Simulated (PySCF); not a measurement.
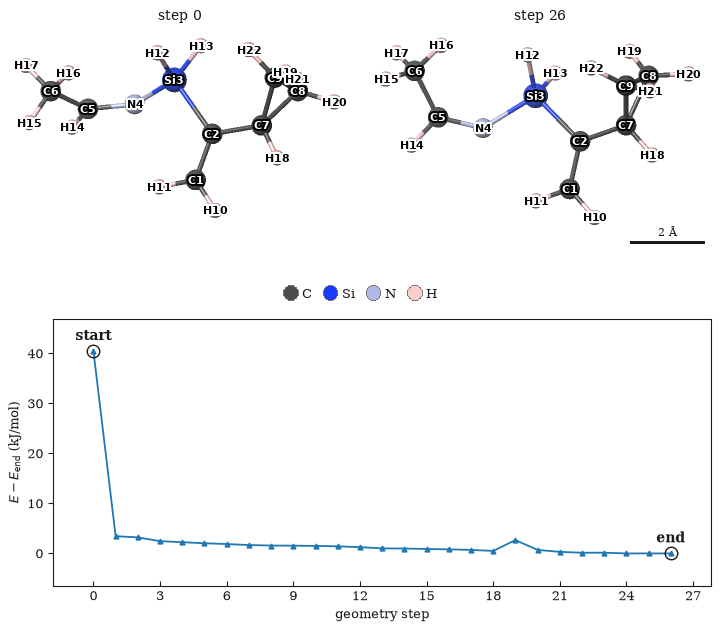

First and last geometry of a relaxation of C₇H₁₃NSi, with the history of the run. A ball-and-stick model, seen at a tilt.

The start comes from GFN2-xTB. Its atoms were then displaced at random by about 0.01 Å.

Computed with PBE0-D3(BJ)/def2-SVP geometry optimisation, gas phase in PySCF. 

Question: Read the history and describe the run.

Answer: It converged. The atom that moves furthest after the best rigid fit is H15 (1.23 Å). Largest moves by element: H 1.23 Å, N 0.80 Å, C 0.57 Å, Si 0.52 Å. Near-neighbour distances that change, for instance: Si3–N4 1.668 → 1.747 Å, C8–H20 1.040 → 1.093 Å, C1–H10 1.051 → 1.097 Å, C9–H21 1.051 → 1.093 Å. Bond angles that change, for instance: N4–Si3–H12 120.9° → 114.9°, N4–Si3–H13 101.2° → 106.9°, C1–C2–Si3 122.0° → 117.5°. Among other motions, torsion angles change about C2–Si3 by about 30°, Si3–N4 by about 25°, C2–C7 by about 20°. After 26 geometry steps the energy has fallen by 40.5 kJ/mol.

Time and hardware: the PBE0-D3(BJ)/def2-SVP geometry optimisation behind this (22 atoms in its input) took 7.8 min of wall time on one thread of Arm Neoverse V2, with a peak memory of 0.88 GiB. The host was shared with other jobs.
